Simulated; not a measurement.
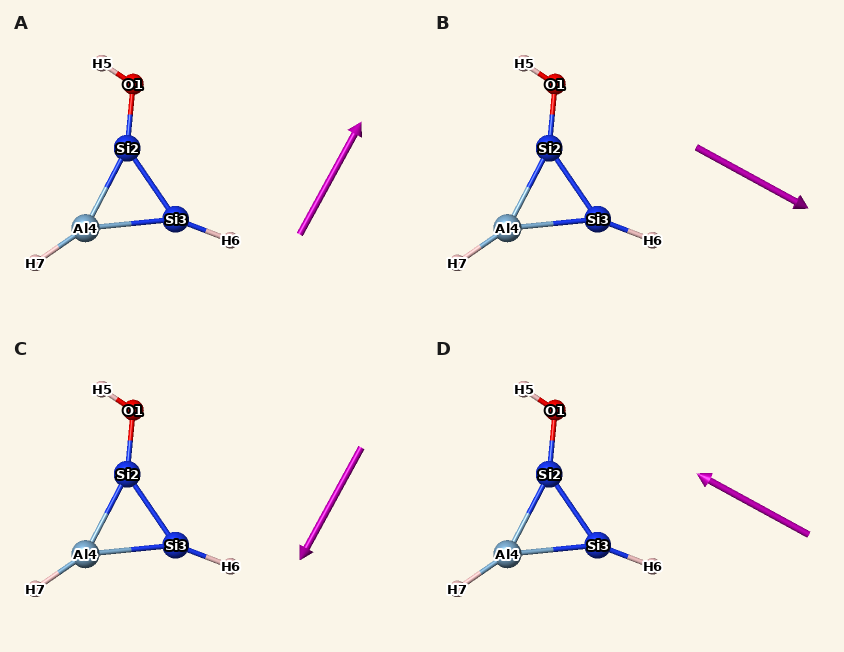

The same molecule four times, each with an arrow. The geometry was computed by an optimisation with PBE0-D4/def2-TZVP. No frequency run is at hand to confirm it as a minimum. Method: RKS PBE0-D4/def2-TZVP.

**Which arrow points along the dipole moment, from the negative to the positive end?**

D. The dipole moment is 1.48 D; it points from the side of H6 to the side of H5 (the outermost atoms at the two ends).

Timing: a run of the PBE0-D4/def2-TZVP relaxation behind this (7 atoms in its input) took 31 s of wall time on 2 threads of Intel Xeon 6975P-C. The host was shared, and the program was a development build.
